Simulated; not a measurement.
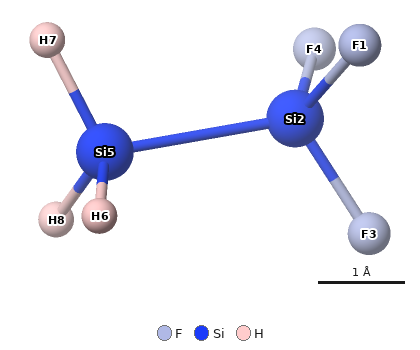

*The structure (ball-and-stick view, seen at a tilt; atoms are numbered from 1 in the order of the input).*

Bond lengths as drawn: F–Si 1.61 Å, H–Si 1.48 Å and Si–Si 2.31 Å.

**Si$_{2}$H$_{3}$F$_{3}$: frequency calculation**

The run: frequency calculation of Si$_{2}$H$_{3}$F$_{3}$. Method and program: HF/3-21G, RHF.

The geometry was optimised with HF/3-21G. Figures and captions count atoms from 1; the log counts them from 0 in places.

**Input file**
```yaml
basis:
  gaussian: {orbitals: 3-21G.json}
crystal:
  periodic: [false, false, false]
  atoms:
    - {symbol: F, position_ang: [1.321422, -1.071266, 1.515659]}
    - {symbol: Si, position_ang: [0.517632, -0.959021, 0.124132]}
    - {symbol: F, position_ang: [-0.480763, -2.223148, 0.109308]}
    - {symbol: F, position_ang: [1.608319, -1.268137, -1.020368]}
    - {symbol: Si, position_ang: [-0.560003, 1.067867, -0.155027]}
    - {symbol: H, position_ang: [-1.525797, 1.224883, 0.954430]}
    - {symbol: H, position_ang: [0.464271, 2.134681, -0.122174]}
    - {symbol: H, position_ang: [-1.252880, 1.037241, -1.461660]}
phonons: {temperatures: {t_min: 298.15, t_max: 298.15, t_step: 1}}
hamiltonian: {xc: hf}
```

Launch command:
```bash
dft run in.yaml --threads 1 --pin off --max-ram 3480MiB --events-out events.jsonl --progress --plain --runs-dir runs
```

**Output**
```
Functional definition: HF
  name "HF"
  exchange = exact_x
  correlation = 0
666 factors; integrals over basis functions are off by at most 2.8e-4 eV
mean field evaluation 1: about -23764.0909 eV, gradient 3.8e1 eV
mean field evaluation 2: about -23764.2847 eV, gradient 3.8e1 eV
mean field evaluation 4: about -23767.0865 eV, gradient 1.7e0 eV
mean field evaluation 8: about -23767.1219 eV, gradient 8.0e-2 eV
mean field -23767.12194918 eV, -873.4256216985 hartree, gradient 8.2e-5 eV, S^2 0.000000; 0 other end points of the search recorded, 0 dependent functions left out
the calculation of the forces begins
reference -23767.12194918 eV, -873.4256216985 hartree; 29, 29 occupied and 30, 30 virtual orbitals, 666 factors
these checks for a lower state are left out or cut short: stability, starts, cluster_reference, orbital_swaps, neighbouring_geometries, increment
666 factors; integrals over basis functions are off by at most 2.8e-4 eV
mean field evaluation 16: about -23767.1219 eV, gradient 4.1e-3 eV
mean field -23767.12190858 eV, -873.4256202066 hartree, gradient 5.8e-6 eV, S^2 0.000000; 0 other end points of the search recorded, 0 dependent functions left out
[... from here on the field's lines of each further geometry are left out, up to the last ...]
the calculation of the forces begins
reference -23767.12190019 eV, -873.4256198980 hartree; 29, 29 occupied and 30, 30 virtual orbitals, 666 factors
these checks for a lower state are left out or cut short: stability, starts, cluster_reference, orbital_swaps, neighbouring_geometries, increment
666 factors; integrals over basis functions are off by at most 2.8e-4 eV
mean field -23767.12190052 eV, -873.4256199102 hartree, gradient 5.8e-6 eV, S^2 0.000000; 0 other end points of the search recorded, 0 dependent functions left out
the calculation of the forces begins
reference -23767.12190052 eV, -873.4256199102 hartree; 29, 29 occupied and 30, 30 virtual orbitals, 666 factors
Total energy: -23767.12194918 eV, -873.4256216985 hartree
Atom 0 at     1.321422    -1.071266     1.515659 Å, force     0.000057    -0.000033     0.000035 eV/Å
Atom 1 at     0.517632    -0.959021     0.124132 Å, force    -0.000081     0.000029    -0.000008 eV/Å
Atom 2 at    -0.480763    -2.223148     0.109308 Å, force     0.000014    -0.000007     0.000009 eV/Å
Atom 3 at     1.608319    -1.268137    -1.020368 Å, force    -0.000057     0.000065     0.000027 eV/Å
Atom 4 at    -0.560003     1.067867    -0.155027 Å, force     0.000051     0.000006    -0.000069 eV/Å
Atom 5 at    -1.525797     1.224883     0.954430 Å, force     0.000003    -0.000040     0.000011 eV/Å
Atom 6 at     0.464271     2.134681    -0.122174 Å, force     0.000003    -0.000018     0.000004 eV/Å
Atom 7 at    -1.252880     1.037241    -1.461660 Å, force     0.000009    -0.000003    -0.000010 eV/Å
Dipole moment:    -0.337923     0.635622    -0.087569 e Å
Vibrations: 96.40 139.31 139.32 299.90 324.90 324.90 509.85 602.64 602.65 915.67 965.22 977.44 977.45 1071.67 1071.68 2321.01 2333.10 2333.11 cm⁻¹, zero-point energy 0.992259 eV
```

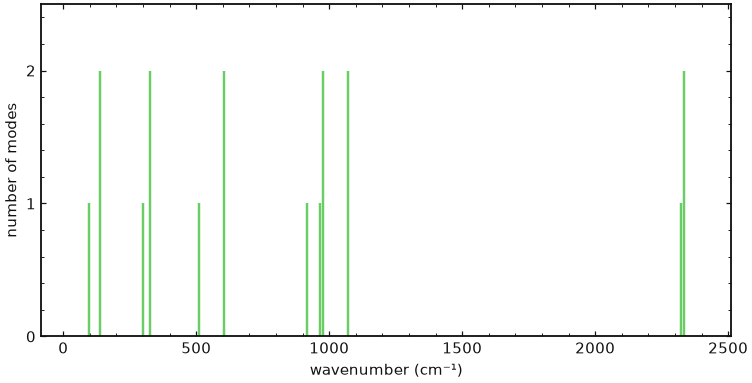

*Harmonic vibrational wavenumbers from the force constants; neighbouring modes closer than 10 cm⁻¹ are counted in one stick.*

18 modes from 96 to 2333 cm⁻¹, none imaginary.

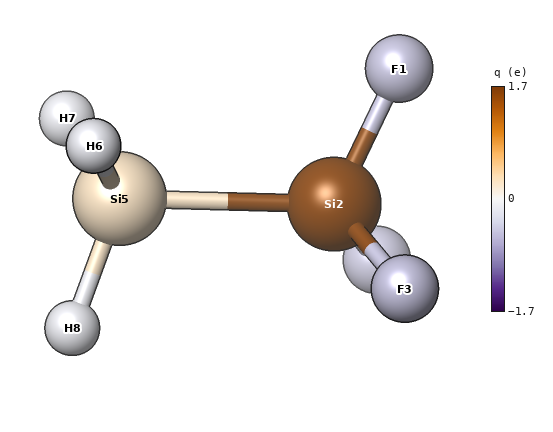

*Mulliken charges, as the colour of each atom (ball-and-stick view, seen at a tilt; atoms are numbered from 1 in the order of the input).*

By element: F −0.52, Si +0.27 to +1.66 and H −0.13 e.

**Key numbers**

| quantity | value |
| --- | --- |
| outcome | converged |
| total energy | −873.425622 hartree |
| basis functions | 59 |
| largest force | 0.000 eV/Å |
| zero-point energy | 0.036465 hartree |
| dipole moment | 3.48 D |
| wavenumbers, lowest and highest | 96 and 2333 cm⁻¹ |
| hardware | 1 thread of Arm Neoverse N1, 112 GiB of memory available, shared host |
| wall time | 45 s |
| peak memory | 0.11 GiB |
